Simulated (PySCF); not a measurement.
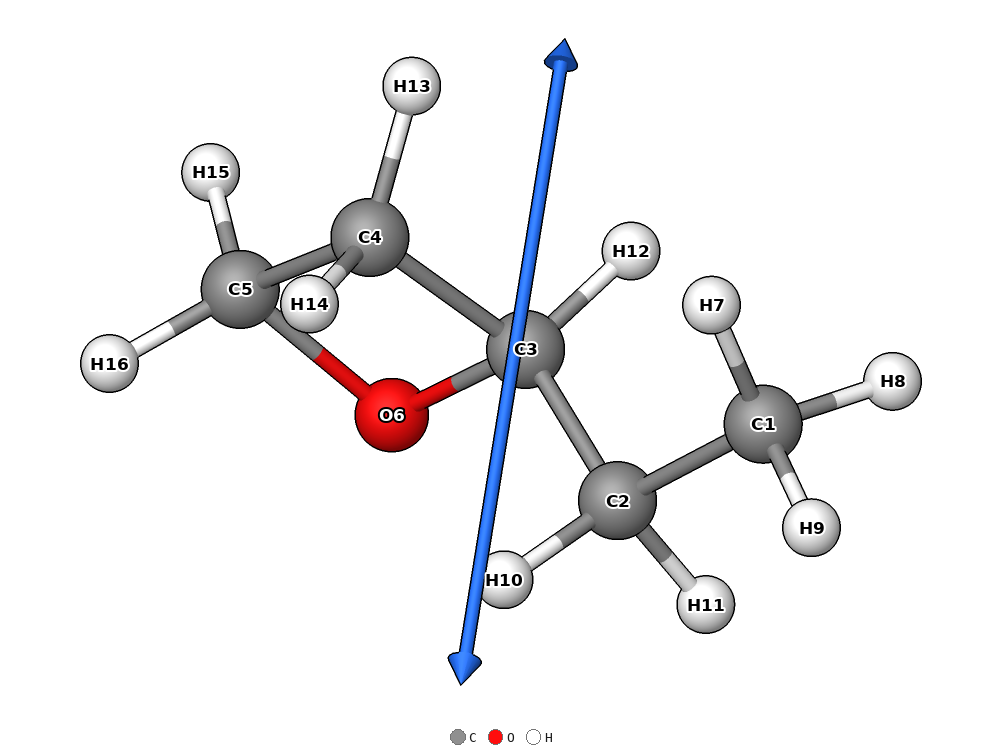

The double arrow shows the direction of the transition dipole to excited singlet state 4 (its length means nothing). Geometry: a distorted geometry made from a computed GFN2-xTB structure, not a minimum. Level of theory: TDDFT ωB97X-D/def2-SVPD, vertical, gas phase, core orbitals frozen in the response (PySCF 2.14.0).

Question. Give its energy, strength and character.

Answer. 8.26 eV (150 nm), oscillator strength 0.039, mainly HOMO → LUMO+3 (weight 0.60); transition dipole 1.11 D.

Run time: the TDDFT wB97X-D/def2-SVPD run behind this (16 atoms in its input) needed 68 s of wall time on one thread (processor not recorded).
